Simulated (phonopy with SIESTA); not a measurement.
# Atomic motion in the optical modes of Ta₂C

A single layer of Ta₂C with a hexagonal cell, 2.3 Å from its lowest to its highest nuclei. The arrows show how the atoms move in three of the vibrations at the zone centre; half a period later all arrows turn round. Modes computed with LDA in SIESTA and phonopy by finite displacements in a 1 × 1 × 1 supercell (15 × 15 × 1 k-points for the unit cell).

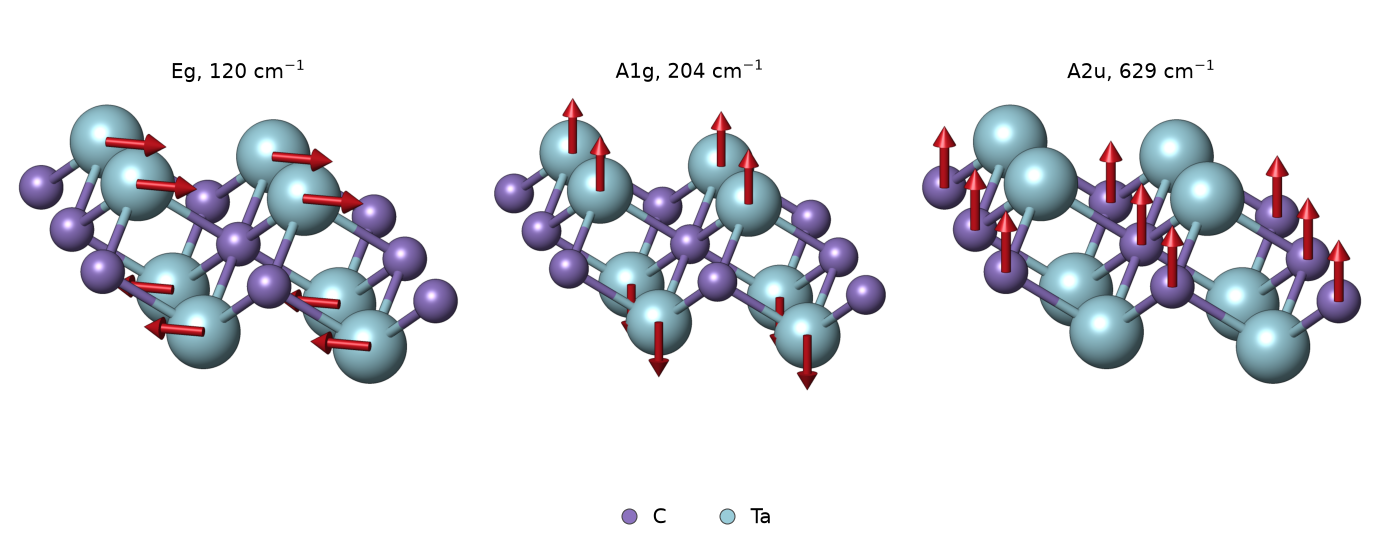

The Eg mode at 120 cm⁻¹ is twofold, so the motion can also point elsewhere; in it only Ta atoms move. The A1g mode at 204 cm⁻¹: only Ta atoms move. The A2u mode at 629 cm⁻¹: C has 97 % of the kinetic energy.

Cost of the run (SIESTA, forces on displaced supercells, LDA, Ta2C, 3 atoms, k-mesh 15×15×1, basis TZP, supercell 1×1×1): 47 s of wall time on 2 threads of Arm Neoverse V1, shared host.
